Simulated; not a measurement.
# BClFH3O: the cost of one run

Program: an electronic-structure code. Level of theory: RKS PBE-D4/def2-SVP. These are calculated values, not measurements.

**1. Starting point**

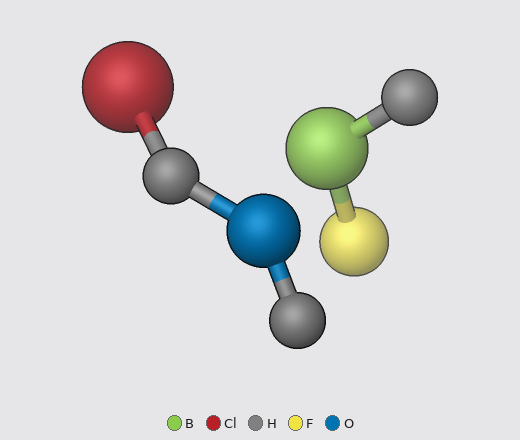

The starting structure, seen from a chosen angle (boron green, chlorine red, hydrogen grey, fluorine yellow, oxygen blue).

As a file:

```xyz
7

B     0.0000    0.0000    0.0000
Cl    0.0000    0.0000    2.2100
H     1.0305    0.0000   -0.5950
F    -1.1431    0.0000   -0.6600
O     0.0715   -1.6212    0.5392
H    -0.4750   -2.2058   -0.0770
H     0.0530   -1.2026    1.6085
```

**2. Pulling towards end A**

Springs on the bonds that form and break draw the guess towards this end; the thresholds are loose.

Input file input.yaml:

```yaml
crystal:
  periodic: [false, false, false]
  atoms:
    - { symbol: B, position_ang: [0.0, 0.0, 0.0] }
    - { symbol: Cl, position_ang: [0.0, 0.0, 2.21] }
    - { symbol: H, position_ang: [1.0305, 0.0, -0.595] }
    - { symbol: F, position_ang: [-1.1431, 0.0, -0.66] }
    - { symbol: O, position_ang: [0.0715, -1.6212, 0.5392] }
    - { symbol: H, position_ang: [-0.475, -2.2058, -0.077] }
    - { symbol: H, position_ang: [0.053, -1.2026, 1.6085] }
basis:
  gaussian: { orbitals: def2-SVP }
hamiltonian:
  xc: pbe
  dispersion: d4
relax:
  f_tol: 0.15
  max_steps: 25
  restrain:
    - { distance: [0, 4], at: 2.61, k: 30.0 }
    - { distance: [6, 1], at: 2.57, k: 30.0 }
    - { distance: [0, 1], at: 1.86, k: 30.0 }
    - { distance: [6, 4], at: 1.01, k: 30.0 }
```

Command:

```sh
$ dft run input.yaml --threads 1 --pin off --max-ram 2048MiB --backend cpu --events-out ev --progress --plain --runs-dir out
```

Q: Estimate wall time and peak memory on 1 thread of Arm Neoverse V2, shared host.

About 21 s, with a peak of 0.16 GiB.
